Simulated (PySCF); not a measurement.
```
atom    x (Å)    y (Å)    z (Å)
   W   0.0100  -0.0057   0.1732
  Br   0.0088  -0.0311   2.9008
   C   0.0085   0.0023  -1.7992
   O   0.0077   0.0034  -2.9646
   C   2.0675   0.0015   0.2025
   O   3.2180   0.0046   0.1958
   C  -2.0471  -0.0141   0.2050
   O  -3.1975  -0.0185   0.2006
   C   0.0025   2.0506   0.2356
   O  -0.0010   3.2006   0.2596
   C   0.0176  -2.0631   0.2155
   O   0.0205  -3.2133   0.2259
```

Geometry: PBE0-D3(BJ)/def2-SVP; core potentials replace the inner electrons of W.

The calculation used PBE0/def2-SVPD, SCF density, gas phase, scalar-relativistic core potentials on the heavy atoms (PySCF).

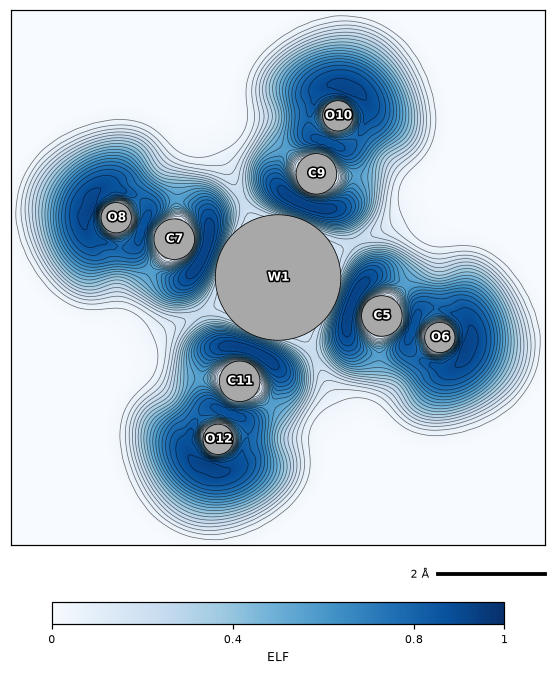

C₅BrO₅W (charge −1). ELF on the plane of atoms C7, W1 and C11. Grey discs cover the atomic cores.

> What do the fields say about this system?

The section cuts through W, C and O sites. C–O (1.15 Å): the ELF peaks at about 0.85 between the atoms: a short, multiple covalent bond. C–W (2.06 Å): the ELF peaks at about 0.95 in the valence shell of C, 0.6 Å from its nucleus, and is about 0.20 at the midpoint. The ELF also peaks beside O12, O6, O8 and O10, away from the bonds: lone-pair regions.

The TDDFT PBE0/def2-SVPD run behind this (12 atoms in its input) took 2.7 min (wall time) on one thread of Arm Neoverse V1, with a peak memory of 1.5 GiB. The host was shared, so the time is rough.
